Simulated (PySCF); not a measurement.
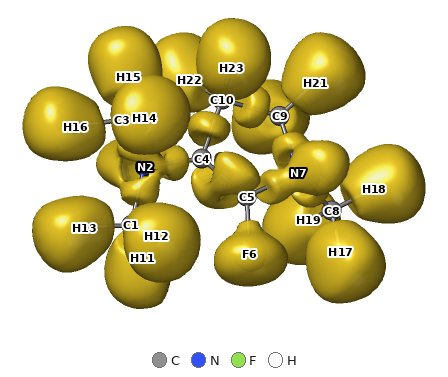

Figure 1: C$_{7}$H$_{13}$FN$_{2}$ (SMILES CN(C)C1=C(F)N(C)CC1). Isosurface of the electron localisation function at 0.75 (yellow), seen at a tilt. Only the valence region is drawn (cores and ρ < 0.01 e/Å³ removed).

Geometry: GFN2-xTB.

Method: PBE0/pcSseg-1, SCF density, gas phase, non-relativistic in PySCF.

```xyz
23

C    -2.3263   -0.3171    1.1845
N    -1.7311   -0.2136   -0.1295
C    -2.5189    0.5818   -1.0487
C    -0.3539    0.0043   -0.1551
C     0.5411    0.0910    0.8344
F     0.3321    0.0522    2.1684
N     1.8717    0.2717    0.4200
C     2.9091   -0.3861    1.1815
C     1.8689   -0.0014   -1.0125
C     0.4043    0.1397   -1.4572
H    -1.7894   -1.0633    1.7658
H    -2.3139    0.6332    1.7340
H    -3.3602   -0.6422    1.0717
H    -2.5700    1.6406   -0.7575
H    -2.0991    0.5121   -2.0490
H    -3.5325    0.1815   -1.0717
H     2.7758   -0.1524    2.2356
H     3.8762   -0.0051    0.8547
H     2.8972   -1.4784    1.0536
H     2.2339   -1.0218   -1.2045
H     2.5320    0.7012   -1.5218
H     0.1161   -0.6227   -2.1817
H     0.2319    1.1220   -1.9047
```

Identify the bonds, lone pairs and shells in this picture.

The surface consists of three regions between bonded C–C atoms (shared pairs), 13 regions around hydrogen nuclei, one region on F in which the atom's valence shell and bonds are merged and two regions on N in which the atom's valence shell and bonds are merged. Profiles from the grid: C–C (1.34 Å): the ELF peaks at about 0.90 between the atoms; a short, multiple covalent bond. C–F (1.35 Å): the ELF peaks at about 0.85 between the atoms (a shared but strongly polarised pair).

Timing: the PBE0/pcSseg-1 NMR shielding run behind this (23 atoms in its input) took 54 s (wall time) on one thread of Arm Neoverse V2, with a peak memory of 1.1 GiB. The host was shared with other jobs.
